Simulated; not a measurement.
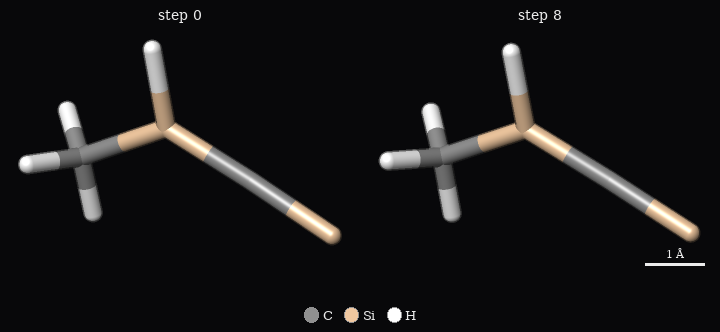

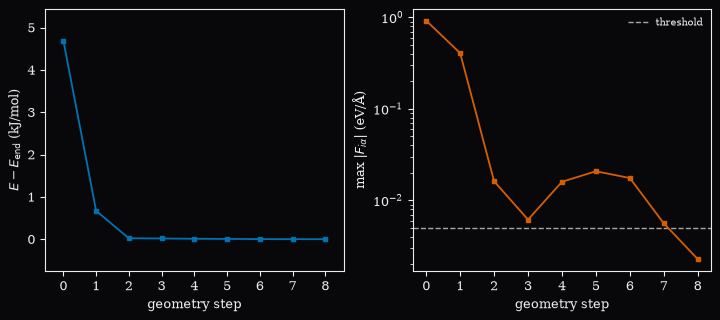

First and last geometry of a relaxation of C2H4Si2, with the history of the run. A stick model, seen at a tilt.



Theory: RKS PBE0-D4/def2-TZVP.

Input
```yaml
crystal:
  periodic: [false, false, false]
  atoms:
    - {symbol: C, position_ang: [-0.319195, 1.771138, -0.522575]}
    - {symbol: Si, position_ang: [0.829186, 0.304464, -0.298854]}
    - {symbol: C, position_ang: [0.386328, -1.251922, 0.269748]}
    - {symbol: Si, position_ang: [-0.050777, -2.766700, 0.895639]}
    - {symbol: H, position_ang: [-0.258516, 2.159759, -1.561543]}
    - {symbol: H, position_ang: [-1.365120, 1.486863, -0.298697]}
    - {symbol: H, position_ang: [2.238791, 0.666622, -0.693791]}
    - {symbol: H, position_ang: [-0.017360, 2.600852, 0.153025]}
basis:
  gaussian: {orbitals: def2-TZVP}
hamiltonian: {xc: pbe0, dispersion: d4}
relax: {f_tol: 0.005, max_steps: 200}
```

Run as
```bash
dft run in.yaml --threads 2 --pin off --events-out ev --progress --plain --max-ram 4352MiB
```

### What do the curves and the structures tell?

It converged. The energy falls by 4.69 kJ/mol in 8 geometry steps. Largest force component: 0.92 eV/Å at the start, 0.0023 eV/Å at the end. The atom that moves furthest after the best rigid fit is H5 (0.070 Å). Largest moves by element: H 0.070 Å, Si 0.061 Å, C 0.024 Å. Near-neighbour distances that change, for instance: C3–Si4 1.696 → 1.668 Å, Si2–C3 1.715 → 1.691 Å, C1–Si2 1.876 → 1.854 Å, Si2–H7 1.508 → 1.487 Å. Cost: 97 s on 2 threads of AMD EPYC 7571 (shared host).

```csv
step,"E − E(0), kJ/mol","largest force component, eV/Å"
0,0.00,0.9210
1,-4.02,0.4068
2,-4.67,0.0162
3,-4.68,0.0062
4,-4.68,0.0159
5,-4.69,0.0208
6,-4.69,0.0175
7,-4.69,0.0056
8,-4.69,0.0023
```
